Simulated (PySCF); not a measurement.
# C$_{5}$H$_{14}$FNSi$_{2}$: what the fields show

```
atom    x (Å)    y (Å)    z (Å)
   C   2.8140   1.0298   0.4670
   C   2.1709  -0.0857   0.1710
   F   2.3370  -1.1663   0.9860
   C   1.2056  -0.3370  -0.9157
  Si  -0.5917  -0.5061  -0.1768
   C  -1.7425  -0.3717  -1.6939
  Si  -0.8176  -2.4445   1.0640
   N  -0.9609   0.8230   0.8675
   C  -0.9950   2.2133   0.4673
   H   2.7107   1.9014  -0.1502
   H   3.4658   1.0941   1.3190
   H   1.4750  -1.2624  -1.4251
   H   1.2602   0.4770  -1.6360
   H  -1.5688   0.5303  -2.2739
   H  -1.6074  -1.2168  -2.3625
   H  -2.7812  -0.3658  -1.3799
   H  -0.2632  -2.3446   2.4154
   H  -0.1510  -3.5734   0.4098
   H  -2.2234  -2.8337   1.2188
   H  -0.6988   0.7330   1.8379
   H  -1.6707   2.7716   1.1179
   H  -1.3649   2.2775  -0.5523
   H  -0.0068   2.6841   0.5078
```

Geometry: GFN2-xTB.

Theory: PySCF 2.14.0, PBE0/pcSseg-1, SCF density, gas phase, non-relativistic.

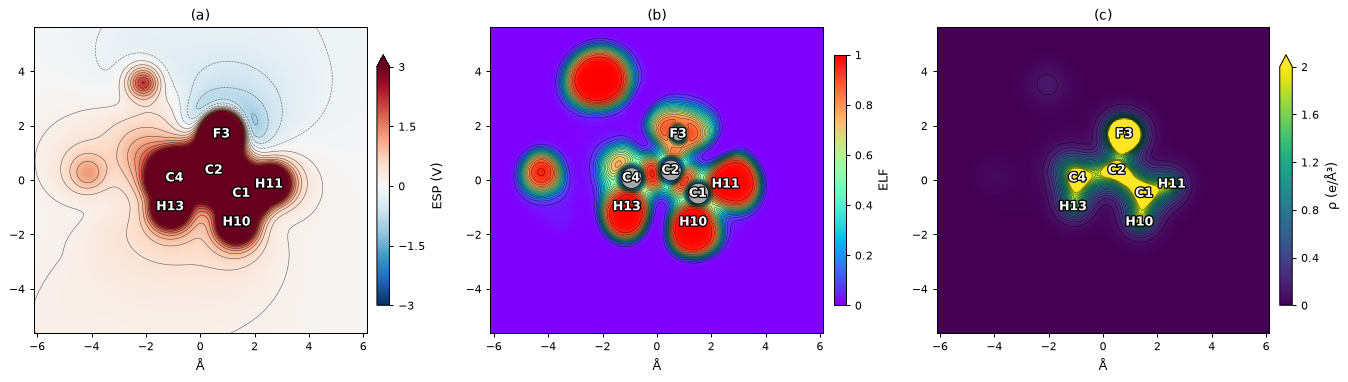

Figure 1. (a) molecular electrostatic potential; (b) electron localisation function; (c) electron density on the plane of atoms F3, C2 and C4. Grey discs cover the atomic cores in the ELF map.

Read the bonding off the picture.

Answer.
- Atoms in the plane: C, F and H.
- C–C (1.32 Å): the density is about 2.4 e/Å³ at the midpoint; the ELF peaks at about 0.95 between the atoms; a short, multiple covalent bond.
- C–F (1.36 Å): the density is about 2.2 e/Å³ at the midpoint, with its minimum of 1.7 e/Å³ about 0.5 Å from C; the ELF peaks at about 0.85 between the atoms, as expected for a polar covalent bond.
- The ELF also peaks beside F3, away from the bonds: lone-pair regions.
- In this plane, outside the dense part of the molecule, the potential is most negative (−1.0 V) near F3.

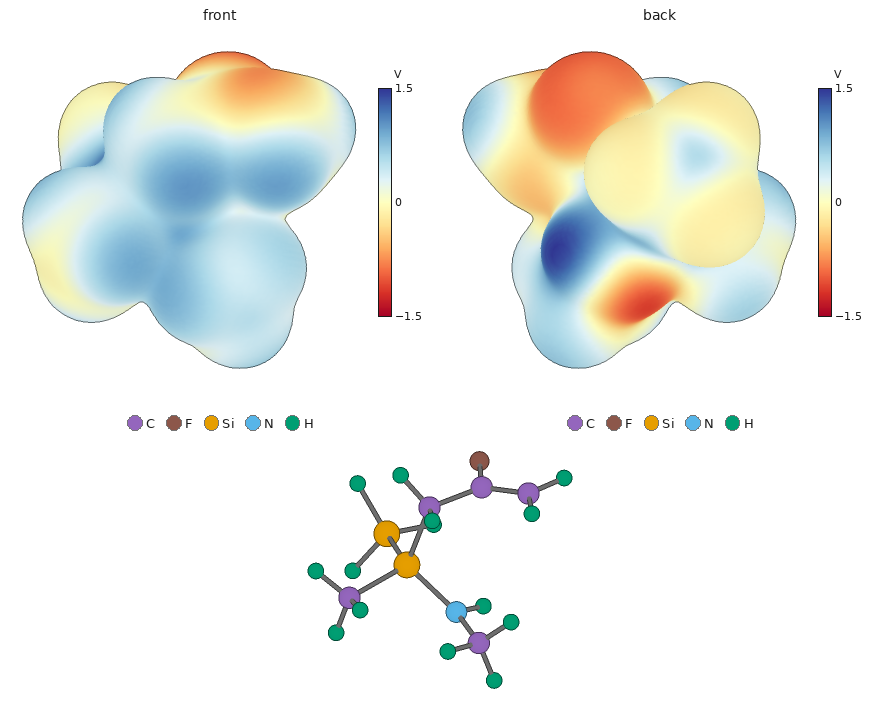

Figure 2. The electrostatic potential painted on the density surface at 0.002 e/bohr³, seen from the front and from behind; the colour scale runs from red (negative) to blue (positive). The bare structure is drawn below in the same view.

Describe the electrostatic potential map.

Answer. The most negative region (about −1.0 V, or −23 kcal/mol for a unit charge) lies over N8, the most positive (about +1.4 V, or +32 kcal/mol for a unit charge) over H20. N8 is a likely acceptor of a hydrogen bond.

The PBE0/pcSseg-1 NMR shielding run behind this (23 atoms in its input) took 2.2 min of wall time on one thread of Arm Neoverse N1, with a peak memory of 1 GiB. The host was shared, so the time is rough.
